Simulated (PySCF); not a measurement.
# FeH6S6 (-2): ligand-field states

What do calculations give for the ligand-field states of FeH6S6 (-2)?

Computed with PySCF 2.14.0 and routines of our own; the level stands in each step. Atoms count from 0.

### 1 The starting structure

13 atoms, charge -2, states of the metal's open shell are computed; geometry from: model geometry, bond lengths from ionic radii.

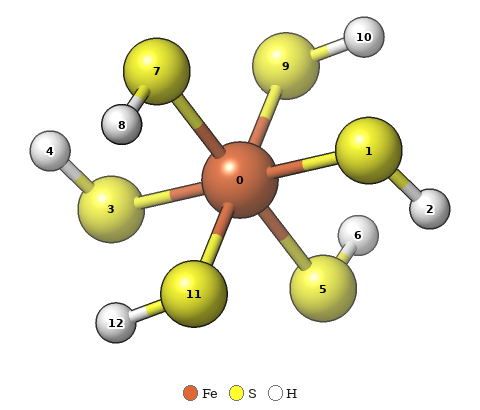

The starting geometry (iron orange, sulfur yellow, hydrogen white); sticks join atoms by distance alone.

### 2 Ligand-field states: state-averaged CASSCF in water

What the job is given:

```
{"job": {"kind": "lf", "basis": {"metal": "x2c-TZVPall", "ligand": "x2c-SVPall"}, "nevpt": true, "solvent": "water"}, "charge": -2, "metal": "Fe", "open_shell": "d4"}
Fe     0.000000     0.000000     0.000000
S      0.000000     0.000000     2.325000
H      1.320000     0.000000     2.575000
S      0.000000     0.000000    -2.325000
H     -1.320000     0.000000    -2.575000
S      2.325000     0.000000     0.000000
H      2.575000     1.320000     0.000000
S     -2.325000     0.000000     0.000000
H     -2.575000    -1.320000     0.000000
S      0.000000     2.325000     0.000000
H      0.000000     2.575000     1.320000
S     -0.000000    -2.325000     0.000000
H     -0.000000    -2.575000    -1.320000
```

With the program's defaults for keys left out, this is: state-averaged CASSCF of the metal d shell, SC-NEVPT2 on the averaged canonical orbitals, state-interaction spin-orbit coupling.

Run with:

```sh
$ OMP_NUM_THREADS=1 python lf_run.py task.json out
```

One launch serves the whole session: the jobs run in the order shown.

The program printed:

```text
basis functions 186, electrons 130, active (4e, 5o)
stage 1: DIIS on the effective Fock matrix, level shift 0.30
cycle   1  E = -3655.8852516138  dE = -3.656e+03  max|g| = 3.960e+00
cycle   2  E = -3662.2354995958  dE = -6.350e+00  max|g| = 1.779e+00
cycle   3  E = -3665.1057358886  dE = -2.870e+00  max|g| = 1.022e+00
cycle   4  E = -3664.8699719304  dE =  2.358e-01  max|g| = 1.909e-01
cycle   5  E = -3664.0917316579  dE =  7.782e-01  max|g| = 8.765e-01
cycle   6  E = -3664.9465716030  dE = -8.548e-01  max|g| = 1.219e-01
cycle   7  E = -3664.6528596512  dE =  2.937e-01  max|g| = 3.804e-01
cycle   8  E = -3664.4865743616  dE =  1.663e-01  max|g| = 6.032e-01
cycle   9  E = -3663.6604819067  dE =  8.261e-01  max|g| = 9.763e-01
cycle  10  E = -3663.3957688363  dE =  2.647e-01  max|g| = 1.365e+00
cycle  11  E = -3661.9761460020  dE =  1.420e+00  max|g| = 1.502e+00
cycle  12  E = -3662.5712518511  dE = -5.951e-01  max|g| = 1.376e+00
cycle  13  E = -3661.7601078154  dE =  8.111e-01  max|g| = 2.255e+00
cycle  14  E = -3660.4020861853  dE =  1.358e+00  max|g| = 2.583e+00
cycle  15  E = -3658.5981862692  dE =  1.804e+00  max|g| = 3.278e+00
stage 2: quasi-Newton rotations from the point of smallest gradient
cycle  17  E = -3665.3234962059  dE = -3.769e-01  max|g| = 2.573e-01
cycle  18  E = -3665.4829180167  dE = -1.594e-01  max|g| = 2.270e-01
cycle  21  E = -3665.5391929175  dE = -5.627e-02  max|g| = 9.417e-02
cycle  22  E = -3665.5969838742  dE = -5.779e-02  max|g| = 4.053e-02
cycle  23  E = -3665.6125782381  dE = -1.559e-02  max|g| = 3.248e-02
cycle  24  E = -3665.6159652273  dE = -3.387e-03  max|g| = 1.733e-02
cycle  25  E = -3665.6183524969  dE = -2.387e-03  max|g| = 6.752e-03
cycle  26  E = -3665.6185845171  dE = -2.320e-04  max|g| = 2.907e-03
cycle  27  E = -3665.6186106122  dE = -2.610e-05  max|g| = 7.033e-04
cycle  28  E = -3665.6186130786  dE = -2.466e-06  max|g| = 5.490e-04
cycle  29  E = -3665.6186139646  dE = -8.859e-07  max|g| = 2.614e-04
cycle  30  E = -3665.6186144623  dE = -4.977e-07  max|g| = 2.138e-04
cycle  31  E = -3665.6186145999  dE = -1.376e-07  max|g| = 1.084e-04
cycle  32  E = -3665.6186146338  dE = -3.383e-08  max|g| = 3.110e-05
cycle  33  E = -3665.6186146394  dE = -5.659e-09  max|g| = 2.003e-05
cycle  34  E = -3665.6186146409  dE = -1.502e-09  max|g| = 1.001e-05
cycle  35  E = -3665.6186146412  dE = -2.506e-10  max|g| = 4.219e-06
converged average energy = -3665.6186146412

 mult deg   label        CASSCF/cm-1   NEVPT2/cm-1
   3   1   3Ag                 0.0           0.0
   3   2   3Eg              -171.1         737.9
   1   2   1Eg             10436.8       21200.4
   1   1   1Ag             10321.4       21617.5
   5   2   5Eg            -16729.7       31612.7
   1   2   1Eg              9954.2       33662.8
   1   2   1Eg             19662.4       38674.3
   3   2   3Eg             -2064.0       44952.0
   1   1   1Ag             12075.8       47696.7
   1   1   1Ag             40777.6       50418.5
   3   1   3Ag              6217.0       51265.6
   3   2   3Eg              6323.8       51353.7
   1   1   1Ag             12559.0       52379.4
   1   2   1Eg             12499.0       53039.1
   3   1   3Ag              6978.2       53503.7
   3   2   3Eg              6919.8       53555.7
   3   1   3Ag              7723.2       53831.6
   3   1   3Ag              8093.4       55394.5
   3   2   3Eg              9103.5       55403.3
   1   1   1Ag             11898.0       58288.0
   1   2   1Eg             14735.2       60875.0
   1   1   1Ag             14567.7       61064.2
   3   2   3Eg             20033.6       71888.6
   3   1   3Ag             20068.7       72211.7
   3   2   3Eg             21312.2       73695.6
   3   1   3Ag             21468.1       74072.0
   5   1   5Ag              9760.9       75073.9
   5   2   5Eg              9927.7       75182.2
   1   2   1Eg             29598.7       76940.7
   1   3   1T2g            32941.4       78494.1
   1   1   1Ag             29910.5       79534.2
   3   1   3Ag             25563.5       81075.2
   1   1   1Ag             30122.9       81126.0
   1   2   1Eg             83015.8       81361.8
   3   2   3Eg             25511.5       81584.2
   3   1   3Ag             23385.3       81832.7
   3   2   3Eg             23296.6       81964.1
   1   2   1Eg             30008.7       82139.9
   3   2   3Eg             29304.5       82189.2
   3   1   3Ag             29157.6       82315.5
   1   1   1Ag             82322.2       86257.6
   3   2   3Eg             72344.6       87237.3
   3   1   3Ag             71963.9       87616.4
   3   2   3Eg             40574.3       88964.1
   3   1   3Ag             40616.6       89003.3
   3   2   3Eg             66158.8       89847.4
   3   1   3Ag             65930.6       90105.6
   3   2   3Eg             37540.1       90376.7
   1   1   1Ag             35476.9       90633.1
   3   1   3Ag             37953.0       90654.2
   1   2   1Eg             70240.9       91918.2
   1   1   1Ag             69956.3       92025.2
   1   2   1Eg             33854.0       92633.9
   3   2   3Eg             32830.9       92911.1
   1   1   1Ag             40556.2       93518.3
   1   2   1Eg             40540.5       93538.5
   1   1   1Ag             44356.7       96307.9
   1   2   1Eg             44431.4       96529.1
   1   1   1Ag             42533.7       96927.9
   1   2   1Eg             60874.2      101729.4

spin-orbit levels / cm-1
      0.00  x1  3Ag 0.92 3Eg 0.07
     36.19  x2  3Ag 0.97
    662.48  x1  3Eg 1.00
    707.19  x1  3Eg 0.92 3Ag 0.07
    817.10  x2  3Eg 0.97
    928.02  x2  3Eg 1.00
  21262.65  x2  1Eg 1.00
  21679.72  x1  1Ag 1.00
  31664.17  x2  5Eg 1.00
  31667.79  x1  5Eg 1.00
  31668.14  x1  5Eg 1.00
  31672.05  x2  5Eg 1.00
  31676.35  x2  5Eg 1.00
  31680.81  x2  5Eg 1.00
  33720.10  x2  1Eg 1.00
  38727.18  x2  1Eg 1.00
  45003.43  x1  3Eg 1.00
  45007.06  x2  3Eg 1.00
  45009.03  x1  3Eg 1.00
  45010.01  x2  3Eg 1.00
  47735.45  x1  1Ag 0.99
  50306.13  x1  1Ag 0.79 3Eg 0.13 3Ag 0.08
  51150.49  x2  3Ag 0.60 3Eg 0.40
  51150.94  x1  3Eg 0.48 3Ag 0.30 1Ag 0.21
  51193.55  x1  3Eg 0.99
  51555.58  x1  3Ag 0.61 3Eg 0.38
  51584.70  x2  3Eg 0.60 3Ag 0.39
  51628.49  x2  3Eg 0.99
  52398.56  x1  1Ag 0.95 3Eg 0.03
  52992.70  x2  1Eg 0.87 3Eg 0.06 3Ag 0.06
```

It took 36 s on 1 thread of Arm Neoverse V1, shared host; peak memory 0.5 GiB.

Warnings kept with the result: an active orbital is not mainly the metal shell.

An active orbital is only 57 % metal, under the run's own bar for a metal shell, so levels, ζ, ground spin and magnetism of this run may not be those of the metal's shell and are not read here.

### 3 Ligand-field states: state-averaged CASSCF (bond length × 0.92) in water

What the job is given:

```
{"job": {"kind": "lf", "basis": {"metal": "x2c-TZVPall", "ligand": "x2c-SVPall"}, "nevpt": true, "solvent": "water", "reuse": true}, "charge": -2, "metal": "Fe", "open_shell": "d4"}
Fe     0.000000     0.000000     0.000000
S      0.000000     0.000000     2.139000
H      1.320000     0.000000     2.389000
S      0.000000     0.000000    -2.139000
H     -1.320000     0.000000    -2.389000
S      2.139000     0.000000     0.000000
H      2.389000     1.320000     0.000000
S     -2.139000     0.000000     0.000000
H     -2.389000    -1.320000     0.000000
S      0.000000     2.139000     0.000000
H      0.000000     2.389000     1.320000
S     -0.000000    -2.139000     0.000000
H     -0.000000    -2.389000    -1.320000
```

With the program's defaults for keys left out, this is: state-averaged CASSCF of the metal d shell, SC-NEVPT2 on the averaged canonical orbitals, state-interaction spin-orbit coupling.

The program printed:

```text
basis functions 186, electrons 130, active (4e, 5o)
start from the orbitals of the previous structure
stage 1: DIIS on the effective Fock matrix, level shift 0.30
cycle   1  E = -3655.9331177206  dE = -3.656e+03  max|g| = 5.124e+00
cycle   2  E = -3662.6633788572  dE = -6.730e+00  max|g| = 1.167e+00
cycle   3  E = -3663.6370120916  dE = -9.736e-01  max|g| = 1.808e+00
cycle   4  E = -3663.7302759966  dE = -9.326e-02  max|g| = 7.596e-01
cycle   5  E = -3664.1792299179  dE = -4.490e-01  max|g| = 6.802e-01
cycle   6  E = -3664.1625319228  dE =  1.670e-02  max|g| = 8.011e-01
cycle   7  E = -3663.8610474397  dE =  3.015e-01  max|g| = 1.054e+00
cycle   8  E = -3663.5062496121  dE =  3.548e-01  max|g| = 1.256e+00
cycle   9  E = -3662.9662371114  dE =  5.400e-01  max|g| = 1.580e+00
cycle  10  E = -3662.7110968537  dE =  2.551e-01  max|g| = 1.353e+00
cycle  11  E = -3662.8592042805  dE = -1.481e-01  max|g| = 1.638e+00
cycle  12  E = -3663.7489355879  dE = -8.897e-01  max|g| = 1.273e+00
cycle  13  E = -3664.4831430794  dE = -7.342e-01  max|g| = 8.745e-01
cycle  14  E = -3665.2900684788  dE = -8.069e-01  max|g| = 2.241e-01
cycle  15  E = -3665.2042619594  dE =  8.581e-02  max|g| = 4.671e-01
stage 2: quasi-Newton rotations from the point of smallest gradient
cycle  17  E = -3665.3375516984  dE = -4.748e-02  max|g| = 2.748e-01
cycle  18  E = -3665.4285173954  dE = -9.097e-02  max|g| = 2.899e-01
cycle  19  E = -3665.4629269936  dE = -3.441e-02  max|g| = 5.710e-02
cycle  20  E = -3665.4729443099  dE = -1.002e-02  max|g| = 2.681e-02
cycle  21  E = -3665.4750575356  dE = -2.113e-03  max|g| = 1.485e-02
cycle  23  E = -3665.4753683934  dE = -3.109e-04  max|g| = 5.369e-03
cycle  25  E = -3665.4753966770  dE = -2.828e-05  max|g| = 2.093e-03
cycle  26  E = -3665.4754148969  dE = -1.822e-05  max|g| = 1.668e-03
cycle  27  E = -3665.4754200680  dE = -5.171e-06  max|g| = 4.567e-04
cycle  28  E = -3665.4754215324  dE = -1.464e-06  max|g| = 2.145e-04
cycle  29  E = -3665.4754220221  dE = -4.897e-07  max|g| = 1.614e-04
cycle  30  E = -3665.4754220991  dE = -7.694e-08  max|g| = 5.263e-05
cycle  31  E = -3665.4754221103  dE = -1.127e-08  max|g| = 8.887e-06
converged average energy = -3665.4754221103

 mult deg   label        CASSCF/cm-1   NEVPT2/cm-1
   1   1   1Ag                 0.0           0.0
   3   1   3Ag           -143117.3       27546.0
   3   2   3Eg           -143470.0       27933.0
   1   2   1Eg           -132432.2       39204.0
   1   1   1Ag           -132642.1       39735.5
   1   2   1Eg           -130860.1       41334.8
   5   2   5Eg           -144779.1       59681.2
   1   1   1Ag           -123076.5       61683.9
   3   2   3Eg           -130316.9       73338.4
   3   2   3Eg           -123964.5       78962.0
   3   1   3Ag           -124099.9       79040.3
   3   1   3Ag           -123160.2       79644.8
   3   2   3Eg           -123230.9       79757.9
   3   1   3Ag           -122516.8       79997.2
   3   2   3Eg           -120885.1       81328.9
   3   1   3Ag           -121771.4       81402.0
   1   1   1Ag           -117747.0       84821.7
   1   1   1Ag           -100370.8       84933.0
   1   2   1Eg           -117817.6       84987.0
   1   1   1Ag           -118123.0       85194.0
   1   2   1Eg           -114019.5       85377.8
   1   2   1Eg           -115370.7       86895.2
   1   1   1Ag           -115536.7       87026.9
   3   2   3Eg           -107309.1       93126.5
   3   1   3Ag           -107255.7       93179.0
   3   2   3Eg           -108308.8       93971.0
   3   1   3Ag           -108185.5       94170.1
   1   1   1Ag           -100036.9       96743.1
   1   2   1Eg           -100400.1       99051.3
   1   2   1Eg            -98404.5      100344.9
   1   1   1Ag            -98225.5      100411.9
   5   2   5Eg           -111972.0      105981.3
   5   1   5Ag           -112045.2      106053.1
   3   1   3Ag            -99093.5      115142.5
   3   2   3Eg            -99110.3      115206.9
   3   2   3Eg            -97331.2      116364.2
   3   1   3Ag            -97366.0      116409.6
   3   2   3Eg            -93754.2      117526.0
   3   1   3Ag            -93737.9      117531.3
   3   2   3Eg            -87774.7      121914.5
   3   1   3Ag            -87454.1      122061.6
   1   2   1Eg            -91408.4      122200.7
   1   1   1Ag            -91459.0      122260.3
   3   2   3Eg            -90426.9      123354.4
   1   2   1Eg            -89144.3      123782.8
   3   2   3Eg            -81202.8      124322.2
   3   1   3Ag            -81036.2      124395.2
   1   1   1Ag            -87101.7      124426.1
   1   2   1Eg            -83139.8      126378.3
   1   1   1Ag            -83085.6      126403.6
   1   1   1Ag            -79812.4      128286.8
   1   2   1Eg            -79761.3      128334.7
   1   1   1Ag            -80526.7      129159.9
   1   2   1Eg            -70467.1      134813.3
   1   1   1Ag            -63808.7      135659.9
   1   2   1Eg            -63971.8      135682.3
   3   1   3Ag            -69282.6      136766.9
   3   2   3Eg            -55673.0      140724.8
   3   1   3Ag            -55858.3      140799.2
   3   2   3Eg            -49405.8      142574.9

spin-orbit levels / cm-1
      0.00  x1  1Ag 1.00
  27356.68  x1  3Ag 0.68 3Eg 0.32
  27470.55  x2  3Ag 0.87 3Eg 0.13
  27743.02  x1  3Eg 1.00
  27907.29  x1  3Eg 0.68 3Ag 0.32
  27994.55  x2  3Eg 0.87 3Ag 0.13
  28107.89  x2  3Eg 1.00
  39208.51  x2  1Eg 1.00
  39739.49  x1  1Ag 1.00
  41335.29  x2  1Eg 1.00
  59671.16  x2  5Eg 1.00
  59674.05  x1  5Eg 1.00
  59675.34  x1  5Eg 1.00
  59678.55  x2  5Eg 1.00
  59682.52  x2  5Eg 1.00
  59686.62  x2  5Eg 1.00
  61685.51  x1  1Ag 1.00
  73326.98  x2  3Eg 1.00
  73330.56  x1  3Eg 1.00
  73333.59  x2  3Eg 1.00
  73337.51  x1  3Eg 1.00
  78687.47  x1  3Eg 0.74 3Ag 0.26
  78799.34  x1  3Eg 0.99
  78836.10  x2  3Eg 0.62 3Ag 0.37
  79102.17  x2  3Eg 0.99
  79140.39  x2  3Ag 0.61 3Eg 0.37
  79155.18  x1  3Ag 0.74 3Eg 0.26
  79562.47  x1  3Ag 0.79 3Eg 0.20
  79578.92  x2  3Ag 0.72 3Eg 0.26
  79637.91  x2  3Eg 0.99
```

Run time: 28 s. Hardware: 1 thread of Arm Neoverse V1, shared host; peak memory 0.55 GiB.

Warnings kept with the result: an active orbital is not mainly the metal shell.

An active orbital is only 59 % metal, under the run's own bar for a metal shell, so levels, ζ, ground spin and magnetism of this run may not be those of the metal's shell and are not read here.

### 4 Ligand-field states: state-averaged CASSCF (bond length × 0.95) in water

What the job is given:

```
{"job": {"kind": "lf", "basis": {"metal": "x2c-TZVPall", "ligand": "x2c-SVPall"}, "nevpt": true, "solvent": "water", "reuse": true}, "charge": -2, "metal": "Fe", "open_shell": "d4"}
Fe     0.000000     0.000000     0.000000
S      0.000000     0.000000     2.208800
H      1.320000     0.000000     2.458800
S      0.000000     0.000000    -2.208800
H     -1.320000     0.000000    -2.458800
S      2.208800     0.000000     0.000000
H      2.458800     1.320000     0.000000
S     -2.208800     0.000000     0.000000
H     -2.458800    -1.320000     0.000000
S      0.000000     2.208800     0.000000
H      0.000000     2.458800     1.320000
S     -0.000000    -2.208800     0.000000
H     -0.000000    -2.458800    -1.320000
```

Level: state-averaged CASSCF of the metal d shell, SC-NEVPT2 on the averaged canonical orbitals, state-interaction spin-orbit coupling.

The program printed:

```text
basis functions 186, electrons 130, active (4e, 5o)
start from the orbitals of the previous structure
stage 1: DIIS on the effective Fock matrix, level shift 0.30
cycle   1  E = -3663.2548265239  dE = -3.663e+03  max|g| = 2.633e+00
cycle   2  E = -3665.4122389545  dE = -2.157e+00  max|g| = 3.485e-01
cycle   3  E = -3664.3980669773  dE =  1.014e+00  max|g| = 4.829e-01
cycle   4  E = -3663.4903564357  dE =  9.077e-01  max|g| = 1.196e+00
cycle   5  E = -3661.9133043063  dE =  1.577e+00  max|g| = 1.546e+00
cycle   6  E = -3662.4555689790  dE = -5.423e-01  max|g| = 1.450e+00
cycle   7  E = -3663.7667344987  dE = -1.311e+00  max|g| = 9.604e-01
cycle   8  E = -3663.8944336110  dE = -1.277e-01  max|g| = 9.443e-01
cycle   9  E = -3662.7840758466  dE =  1.110e+00  max|g| = 1.568e+00
cycle  10  E = -3662.7387603950  dE =  4.532e-02  max|g| = 1.921e+00
cycle  11  E = -3663.0828509055  dE = -3.441e-01  max|g| = 1.490e+00
cycle  12  E = -3663.0692008245  dE =  1.365e-02  max|g| = 1.585e+00
cycle  13  E = -3661.8816677363  dE =  1.188e+00  max|g| = 1.601e+00
cycle  14  E = -3664.1487756456  dE = -2.267e+00  max|g| = 1.190e+00
cycle  15  E = -3665.0048230262  dE = -8.560e-01  max|g| = 6.746e-01
stage 2: quasi-Newton rotations from the point of smallest gradient
cycle  17  E = -3665.5290969810  dE = -1.169e-01  max|g| = 1.413e-01
cycle  19  E = -3665.5475600054  dE = -1.846e-02  max|g| = 3.503e-02
cycle  20  E = -3665.5495077693  dE = -1.948e-03  max|g| = 4.985e-03
cycle  21  E = -3665.5496628140  dE = -1.550e-04  max|g| = 4.431e-03
cycle  22  E = -3665.5497060598  dE = -4.325e-05  max|g| = 7.591e-04
cycle  23  E = -3665.5497136569  dE = -7.597e-06  max|g| = 4.562e-04
cycle  24  E = -3665.5497151868  dE = -1.530e-06  max|g| = 1.655e-04
cycle  25  E = -3665.5497153326  dE = -1.458e-07  max|g| = 5.935e-05
cycle  26  E = -3665.5497153636  dE = -3.107e-08  max|g| = 3.102e-05
cycle  27  E = -3665.5497153749  dE = -1.129e-08  max|g| = 1.799e-05
cycle  28  E = -3665.5497153779  dE = -2.943e-09  max|g| = 9.839e-06
converged average energy = -3665.5497153779

 mult deg   label        CASSCF/cm-1   NEVPT2/cm-1
   3   1   3Ag                 0.0           0.0
   3   2   3Eg              -291.1         278.8
   1   2   1Eg             10866.9       12821.1
   1   1   1Ag             10709.5       13236.9
   1   2   1Eg             12121.8       17225.4
   5   2   5Eg             -7575.8       31715.0
   1   1   1Ag             17601.5       39397.1
   3   2   3Eg              7153.2       45670.5
   3   2   3Eg             14196.6       51741.1
   3   1   3Ag             14071.7       51762.9
   3   1   3Ag             14994.2       52586.3
   3   2   3Eg             14924.5       52658.4
   3   1   3Ag             15705.8       52959.9
   1   1   1Ag             41400.0       53341.2
   3   2   3Eg             17271.0       54376.2
   3   1   3Ag             16312.8       54418.5
   1   2   1Eg             24900.5       55266.6
   1   1   1Ag             20435.2       57691.0
   1   2   1Eg             20376.8       57841.1
   1   1   1Ag             20071.3       58247.5
   1   2   1Eg             22851.6       60024.7
   1   1   1Ag             22688.8       60102.6
   3   2   3Eg             30699.6       67735.4
   3   1   3Ag             30809.4       67771.2
   3   2   3Eg             29462.4       68136.7
   3   1   3Ag             29550.4       68342.9
   1   2   1Eg             37972.0       72785.8
   1   1   1Ag             38277.6       72970.8
   1   1   1Ag             40047.5       74370.2
   1   2   1Eg             39823.3       74423.4
   5   1   5Ag             22569.4       76863.9
   5   2   5Eg             22689.8       76882.1
   3   1   3Ag             35755.7       85635.5
   3   2   3Eg             35719.0       85698.0
   3   1   3Ag             37696.6       86214.1
   3   2   3Eg             37743.8       86260.5
   3   2   3Eg             41276.5       87571.0
   3   1   3Ag             41257.9       87635.8
   1   2   1Eg             43802.4       92073.2
   1   1   1Ag             43695.9       92112.0
   3   2   3Eg             48370.2       92782.6
   3   1   3Ag             48724.3       92994.6
   1   1   1Ag             48411.4       93980.2
   3   2   3Eg             53599.1       94087.3
   3   1   3Ag             53724.4       94123.3
   3   2   3Eg             44909.1       94596.4
   1   2   1Eg             46077.9       94803.1
   1   2   1Eg             52406.6       97013.0
   1   1   1Ag             52449.1       97055.3
   1   1   1Ag             55936.3       99169.1
   1   2   1Eg             56004.2       99272.9
   1   1   1Ag             54803.3      100098.7
   1   2   1Eg             65212.5      105657.7
   3   2   3Eg             78683.4      105687.5
   3   1   3Ag             78472.9      105786.4
   1   2   1Eg             72156.6      106126.3
   1   1   1Ag             72349.1      106145.2
   1   2   1Eg             95617.2      106259.7
   3   2   3Eg             84958.9      106444.0
   1   1   1Ag             95083.6      106475.5

spin-orbit levels / cm-1
      0.00  x1  3Ag 0.59 3Eg 0.41
    130.79  x2  3Ag 0.81 3Eg 0.19
    312.87  x1  3Eg 1.00
    508.80  x1  3Eg 0.59 3Ag 0.41
    574.70  x2  3Eg 0.81 3Ag 0.19
    670.06  x2  3Eg 1.00
  13045.16  x2  1Eg 1.00
  13460.60  x1  1Ag 1.00
  17444.21  x2  1Eg 1.00
  31924.63  x2  5Eg 1.00
  31927.69  x1  5Eg 1.00
  31928.84  x1  5Eg 1.00
  31932.20  x2  5Eg 1.00
  31936.28  x2  5Eg 1.00
  31940.49  x2  5Eg 1.00
  39613.25  x1  1Ag 1.00
  45879.00  x2  3Eg 1.00
  45883.54  x1  3Eg 1.00
  45885.38  x2  3Eg 1.00
  45889.36  x1  3Eg 1.00
  51644.05  x1  3Eg 0.69 3Ag 0.31
  51785.83  x1  3Eg 1.00
  51799.51  x2  3Eg 0.53 3Ag 0.46
  52113.05  x2  3Eg 0.84 3Ag 0.15
  52119.35  x2  3Eg 0.62 3Ag 0.37
  52127.56  x1  3Ag 0.69 3Eg 0.31
  52714.57  x1  3Ag 0.76 3Eg 0.24
  52725.38  x2  3Ag 0.65 3Eg 0.34
  52756.47  x2  3Eg 0.99
  52943.24  x2  3Eg 0.65 3Ag 0.34
```

Wall time 26 s (1 thread of Arm Neoverse V1, shared host); peak memory 0.57 GiB.

Warnings kept with the result: an active orbital is not mainly the metal shell; spin Hamiltonian not valid, low-lying orbital states.

An active orbital is only 58 % metal, under the run's own bar for a metal shell, so levels, ζ, ground spin and magnetism of this run may not be those of the metal's shell and are not read here.

[end of part 1 of 3]
